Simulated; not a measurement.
# Single-point calculation of Sn$_{2}$Ge$_{3}$

- system: Sn$_{2}$Ge$_{3}$ (P4/mmm, 10 atoms in the cell)
- method: DFT PBE, scalar-relativistic, plane waves, PAW, no spin polarisation

The structure was made by a generator, so it may or may not be a known phase.

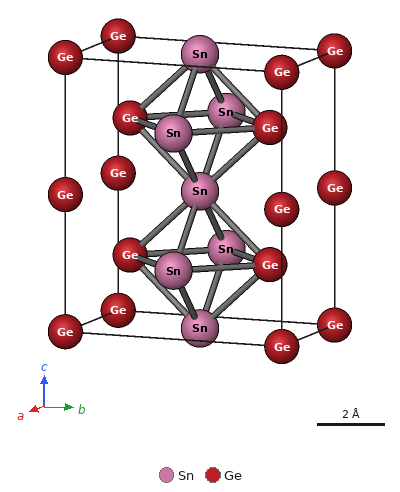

**Figure 1.** The structure as given in the input (ball-and-stick view of the cell of the calculation, seen slightly off an axis).

Input file:
```yaml
crystal:
  lattice:
    - [-4.2064968194, 0.0, 0.0]
    - [0.0, 0.0, -7.0767130708]
    - [0.0, -8.4129936387, 0.0]
  atoms:
    - { symbol: Sn, position: [0.0, 0.5, 0.75] }
    - { symbol: Sn, position: [0.0, 0.5, 0.25] }
    - { symbol: Sn, position: [0.5, 0.5, 1.0] }
    - { symbol: Sn, position: [0.5, 0.5, 0.5] }
    - { symbol: Ge, position: [0.5, 0.1771673167, 0.75] }
    - { symbol: Ge, position: [0.5, 0.1771673167, 0.25] }
    - { symbol: Ge, position: [0.5, 0.8228326833, 0.75] }
    - { symbol: Ge, position: [0.5, 0.8228326833, 0.25] }
    - { symbol: Ge, position: [1.0, 0.0, 0.5] }
    - { symbol: Ge, position: [1.0, 0.0, 0.0] }
basis:
  ecutwfc: 420
kpoints:
  mp_grid: { grid: [6, 4, 4] }
hamiltonian:
  xc: pbe
scf:
  occupations: { method: gaussian, width: 0.2 }
  lower_state_search: "off"
output:
  forces: true
  stress: true
  eigenvalues: true
```

Hardware: 1 thread of Arm Neoverse V1, 24 GiB of memory available, shared host.

Run as:
```bash
dft run input.yaml --threads 1 --pin off --max-ram 2560MiB --backend cpu --events-out ev --progress --plain --runs-dir out
```

What the program printed:
```
Engine: dft, aarch64-unknown-linux-gnu
Pseudopotentials: kind: paw
Pseudopotential: Sn, paw, valence charge 14, recommended cutoff 420 eV (normal), Sn.paw
Pseudopotential: Ge, paw, valence charge 14, recommended cutoff 420 eV (normal), Ge.paw
Functional definition: PBE
  parameter kappa = 0.804
  parameter beta = 0.06672455060314922
  exchange = pbe_x(kappa = kappa, mu = beta*pi^2/3)
  correlation = pbe_c(beta = beta)
Crystal: 10 atoms, lattice volume = 250.439 Å³
Basis set: ecut = 420 eV, 4877 PW (Γ), exchange–correlation on 60×96×120 points (8 copies of the dense FFT grid, shifted against one another)
Bands: 84, of which v1, the nominal top of the filled ones, is band 70 counted from 1 (69 counted from 0)
Symmetry: 16 space group operations
Space group: P4/mmm (ITA 123), of the structure as read, at distance tolerance 6.3e-5 Å
k-points: 36 of 96
Non-local potential: Sn, projectors of the file, l = 0: 2, l = 1: 2, l = 2: 2, l = 3: 2
Non-local potential: Ge, projectors of the file, l = 0: 2, l = 1: 2, l = 2: 3, l = 3: 1
PAW form: soft (Blöchl's): semilocal exchange-correlation on the pseudo side does not see the compensation charge
PAW one-centre angular grid: Sn, 590 points (default); XC on 64 Gauss nodes
PAW one-centre angular grid: Ge, 590 points (default); XC on 64 Gauss nodes
Initial density: superposition of atomic densities (neutral atoms: chi_scale 0, normalization atom), corrected by the library's trained network
Initial wavefunctions: pseudopotential atomic-orbital guess
Functional: x = pbe(κ = 0.804, μ = 0.2195149727645171), c = pbe(β = 0.06672455060314922)
SCF iter   1: F=—  HF=-49862.697160 eV  |F-HF|=—  |Δ(HF+E_count)|=         —  Δρ=1.68e-3  dr2=1.64e-2  ethr=1.77e-3  ⟨swp⟩=5.8  Hψ=10917  notcnv=0
preconditioner: auto → Kerker (q_TF=auto, 2.476 Å⁻¹)  [metal: Δε(μ)=0.039 eV  Ē_g=20.525 eV  σ=0.200 eV  W_gap=0.11  n_scr=72 (ndim 8)  ℏωp=27.8 eV  f_vac=0.000  D(μ)=6.21/eV (n_scr^D=42)]
SCF iter   2: F=—  HF=-49862.691405 eV  |F-HF|=—  |Δ(HF+E_count)|=   5.76e-3  Δρ=1.00e-3  dr2=6.86e-3  ethr=1.17e-5  ⟨swp⟩=2.0  Hψ=5450  notcnv=0  defer=1
SCF iter   3: F=—  HF=-49862.690875 eV  |F-HF|=—  |Δ(HF+E_count)|=   5.30e-4  Δρ=6.00e-4  dr2=1.08e-3  ethr=4.90e-6  ⟨swp⟩=2.0  Hψ=5384  notcnv=0  defer=1
SCF iter   4: F=—  HF=-49862.690165 eV  |F-HF|=—  |Δ(HF+E_count)|=   7.10e-4  Δρ=2.64e-4  dr2=1.42e-4  ethr=7.75e-7  ⟨swp⟩=2.0  Hψ=5382  notcnv=0  defer=1
SCF iter   5: F=—  HF=-49862.690064 eV  |F-HF|=—  |Δ(HF+E_count)|=   1.01e-4  Δρ=9.32e-5  dr2=3.04e-5  ethr=1.02e-7  ⟨swp⟩=2.0  Hψ=5314  notcnv=0  defer=1
SCF iter   6: F=—  HF=-49862.690115 eV  |F-HF|=—  |Δ(HF+E_count)|=   5.16e-5  Δρ=4.76e-5  dr2=5.28e-6  ethr=2.17e-8  ⟨swp⟩=2.0  Hψ=5389  notcnv=0  defer=1
SCF iter   7: F=—  HF=-49862.690114 eV  |F-HF|=—  |Δ(HF+E_count)|=   1.41e-6  Δρ=2.35e-5  dr2=9.68e-7  ethr=3.77e-9  ⟨swp⟩=2.0  Hψ=5027  notcnv=0  defer=1
SCF iter   8: F=—  HF=-49862.690114 eV  |F-HF|=—  |Δ(HF+E_count)|=   5.28e-7  Δρ=1.24e-5  dr2=2.56e-7  ethr=6.92e-10  ⟨swp⟩=2.0  Hψ=5354  notcnv=0  defer=1
SCF iter   9: F=-49862.690113 eV  HF=-49862.690113 eV  |F-HF|=1.23e-8  |Δ(HF+E_count)|=   1.19e-7  Δρ=2.14e-6  dr2=1.37e-8  ethr=7.14e-11  ⟨swp⟩=9.1  Hψ=12585  notcnv=0
SCF 1 converged in 9 iterations: F = -49862.690113 eV  dr2 = 1.37e-8
  greatest PAW one-centre occupation: 0.998 electrons in one spin orbital (limit 2), on the Ge atom at site 9 (counted from 0), in its partial waves of l = 2
SCF converged after 9 iterations
Free energy (F): -49862.690113 eV
Harris-Foulkes:  -49862.690113 eV  (|F-HF|=1.23e-8)
Internal energy: -49862.566406 eV  (E = F + TS)
E sigma→0 (E₀):  -49862.628260 eV
Entropy (-TS):   -0.123708 eV (-12.371 meV/atom)
Fermi energy:    9.237712 eV
--- Per-component energies (eV) ---
  E_band       = -1246.638337
  E_kinetic    = 1399.781905
  E_local      = -17702.321423  (includes V_loc(G=0)·N_el)
  E_nonlocal   = 2358.035785
  E_hartree    = 8356.968188
  E_xc         = -1979.852267
  E_vxc        = -765.455663  (∫ρ·V_xc dr)
  E_paw        = -28638.041921  (= ΣΔE_a)
  E_vpaw       = -3250.627833  (= ΣTr[D̂ρ^β])
  E_aug_tail   = 0.001645  (compensation charges beyond the density's cutoff)
  E_ewald      = -13657.138320
  E_smearing   = -0.123708  (= −TS)
  E_closure    = -0.000000  (closes the sum)
  Σ components = -49862.690113   (vs F -49862.690113, Δ=0.00e0)
--- Forces (eV/Å), atoms counted from 1 ---
  atom   1  Sn     0.00000000     0.00000000     0.00000000
  atom   2  Sn     0.00000000     0.00000000     0.00000000
  atom   3  Sn    -0.00000000     0.00000000     0.00000000
  atom   4  Sn    -0.00000000     0.00000000     0.00000000
  atom   5  Ge     0.00000000     0.00000000    -0.01436819
  atom   6  Ge     0.00000000     0.00000000    -0.01436819
  atom   7  Ge    -0.00000000     0.00000000     0.01436819
  atom   8  Ge    -0.00000000     0.00000000     0.01436819
  atom   9  Ge    -0.00000000     0.00000000    -0.00000000
  atom  10  Ge    -0.00000000     0.00000000     0.00000000
  max |Σ_I F_I| component: 3.47e-18 eV/Å
--- Stress (GPa, compression-positive) ---
        0.278018       0.000000       0.000000
        0.000000      -0.159148       0.000000
        0.000000       0.000000      -0.067347
  P = ⅓ Tr σ = 0.0172 GPa (0.172 kbar)
--- Band table (eV; the first three rows and the last of 36) ---
  k-point 0: bands = ["-15.6318", "-15.6316", "-15.6304", "-15.6298", "-15.6289", "-15.6274", "-15.6259", "-15.6259", "-15.6246", "-15.6237", "-15.4629", "-15.4620", "-15.3879", "-15.3869", "-15.3848", "-15.3824", "-15.3483", "-15.3467", "-15.3465", "-15.3421", "-15.3395", "-15.3376", "-15.3364", "-15.3353", "-15.3138", "-15.3132", "-15.3117", "-15.3117", "-15.2658", "-15.2647", "-12.6977", "-12.5227", "-12.4956", "-12.4221", "-12.4181", "-12.3996", "-12.3856", "-12.3824", "-12.3709", "-12.3598", "-12.3552", "-12.3540", "-12.3402", "-12.3260", "-12.3252", "-12.2774", "-12.2719", "-12.2431", "-12.1997", "-12.0401", "-2.4398", "-1.0078", "-0.0665", "0.4365", "1.2284", "1.7746", "1.8739", "2.1147", "3.6251", "5.8346", "6.4937", "6.5731", "6.5760", "8.2877", "8.4912", "8.9042", "8.9048", "9.0995", "9.5007", "9.6616", "9.7481", "9.8913", "10.7052", "10.7126", "10.7148", "10.8118", "11.0189", "11.2627", "11.4635", "11.4979", "11.7520", "12.0211", "12.4925", "12.9943"]
  k-point 1: bands = ["-15.6318", "-15.6317", "-15.6302", "-15.6298", "-15.6287", "-15.6276", "-15.6257", "-15.6257", "-15.6248", "-15.6241", "-15.4628", "-15.4622", "-15.3877", "-15.3870", "-15.3845", "-15.3828", "-15.3480", "-15.3469", "-15.3458", "-15.3427", "-15.3392", "-15.3379", "-15.3362", "-15.3355", "-15.3137", "-15.3133", "-15.3117", "-15.3117", "-15.2657", "-15.2648", "-12.6750", "-12.5090", "-12.5089", "-12.4850", "-12.4185", "-12.4173", "-12.4128", "-12.4120", "-12.3941", "-12.3755", "-12.3199", "-12.3142", "-12.3130", "-12.2855", "-12.2827", "-12.2779", "-12.2567", "-12.2515", "-12.2099", "-12.0677", "-2.3176", "-1.4126", "0.0540", "0.9682", "1.0944", "1.3274", "1.9393", "2.8214", "3.2022", "5.1516", "6.2491", "6.7243", "7.8013", "7.9641", "8.2609", "8.2840", "8.6477", "9.0526", "9.6762", "9.8669", "9.9103", "10.2058", "10.4618", "10.5787", "10.7803", "10.7893", "10.9007", "11.1658", "11.3239", "11.5003", "12.5405", "12.8553", "12.9717", "12.9872"]
  k-point 2: bands = ["-15.6317", "-15.6317", "-15.6299", "-15.6299", "-15.6281", "-15.6281", "-15.6253", "-15.6253", "-15.6250", "-15.6250", "-15.4625", "-15.4625", "-15.3874", "-15.3874", "-15.3837", "-15.3837", "-15.3475", "-15.3475", "-15.3442", "-15.3442", "-15.3385", "-15.3385", "-15.3359", "-15.3359", "-15.3135", "-15.3135", "-15.3117", "-15.3117", "-15.2653", "-15.2653", "-12.6094", "-12.6094", "-12.4704", "-12.4704", "-12.4556", "-12.4556", "-12.4083", "-12.4083", "-12.3978", "-12.3978", "-12.2977", "-12.2977", "-12.2941", "-12.2941", "-12.2759", "-12.2759", "-12.2396", "-12.2396", "-12.1448", "-12.1448", "-1.9590", "-1.9590", "0.4133", "0.4133", "1.5986", "1.5986", "2.1717", "2.1717", "3.9419", "3.9419", "7.1545", "7.1545", "7.2931", "7.2931", "8.0595", "8.0595", "9.0809", "9.0809", "9.4946", "9.4946", "10.1652", "10.1652", "10.7491", "10.7491", "10.9590", "10.9590", "11.0308", "11.0308", "11.6980", "11.6980", "11.8473", "11.8473", "13.9779", "13.9779"]
  k-point 35: bands = ["-15.6312", "-15.6312", "-15.6284", "-15.6284", "-15.6267", "-15.6267", "-15.6257", "-15.6257", "-15.6250", "-15.6250", "-15.4609", "-15.4609", "-15.3867", "-15.3867", "-15.3853", "-15.3853", "-15.3471", "-15.3471", "-15.3455", "-15.3455", "-15.3366", "-15.3366", "-15.3366", "-15.3366", "-15.3133", "-15.3133", "-15.3119", "-15.3119", "-15.2653", "-15.2653", "-12.5048", "-12.5048", "-12.5042", "-12.5042", "-12.4338", "-12.4338", "-12.4045", "-12.4045", "-12.3554", "-12.3554", "-12.3254", "-12.3254", "-12.2959", "-12.2959", "-12.2770", "-12.2770", "-12.2493", "-12.2493", "-12.2406", "-12.2406", "-0.0223", "-0.0223", "0.3060", "0.3060", "1.3828", "1.3828", "1.4856", "1.4856", "4.0320", "4.0320", "6.2754", "6.2754", "6.3622", "6.3622", "6.9099", "6.9099", "6.9971", "6.9971", "7.0765", "7.0765", "8.6910", "8.6910", "9.6830", "9.6830", "11.6167", "11.6167", "11.6179", "11.6179", "12.4233", "12.4233", "13.6787", "13.6787", "14.3194", "14.3194"]
```

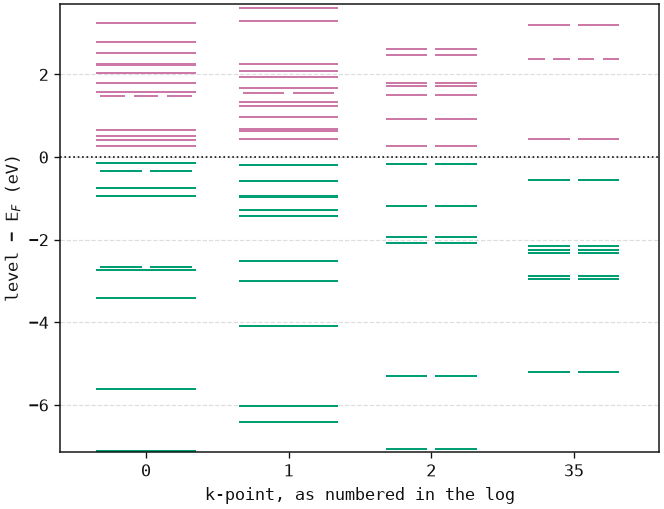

**Figure 2.** Kohn–Sham levels near the Fermi level (dotted) at the few k-points that the log prints; levels within 0.02 eV of each other stand side by side. The system is metallic on the full mesh.

Results in brief:

| quantity | value |
| --- | --- |
| outcome | converged |
| space group (tolerance 0.01 Å) | P4/mmm (123) |
| electrons treated | 140 |
| free energy | −49862.6901 eV |
| Fermi energy | 9.238 eV |
| gap on the k-point mesh | none (metallic) |
| pressure | 0.02 GPa |
| largest force (length of the vector) | 0.014 eV/Å |
| wall time | 48 s |
| peak memory | 0.79 GiB |
